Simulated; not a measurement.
# Amorphous 71TiO₂–29BaO (mol %): distribution of bond angles

Amorphous 71TiO₂–29BaO (mol %) at 4.25 g/cm³. The cell comes from a melt at 4000 K, run with the pair potential of Pedone and co-workers (2006) and cooled to 300 K at 10 K/ps. After that the atoms were relaxed with PBE in the fixed cell.

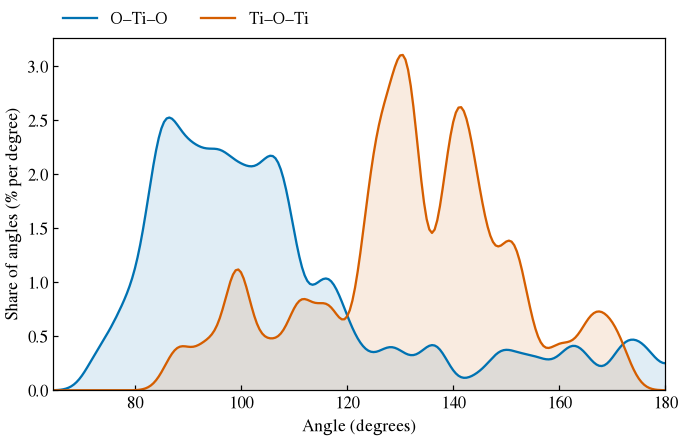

The O–Ti–O angles average 106.9° with a standard deviation of 25.0°; 13 of the 17 Ti atoms have five neighbours, 3 four and 1 six, counted to 2.5 Å. The Ti–O–Ti angles average 131.8° with a standard deviation of 19.3°. The curves are smoothed by 2.5°.

Unless a measurement is named, the values are calculated.

The run (relaxation of atoms, PBE, Ba7Ti17O41, 65 atoms, k-mesh 1×1×1, cutoff 420 eV) took 2.9 min on 4 threads of Arm Neoverse V2, shared host.
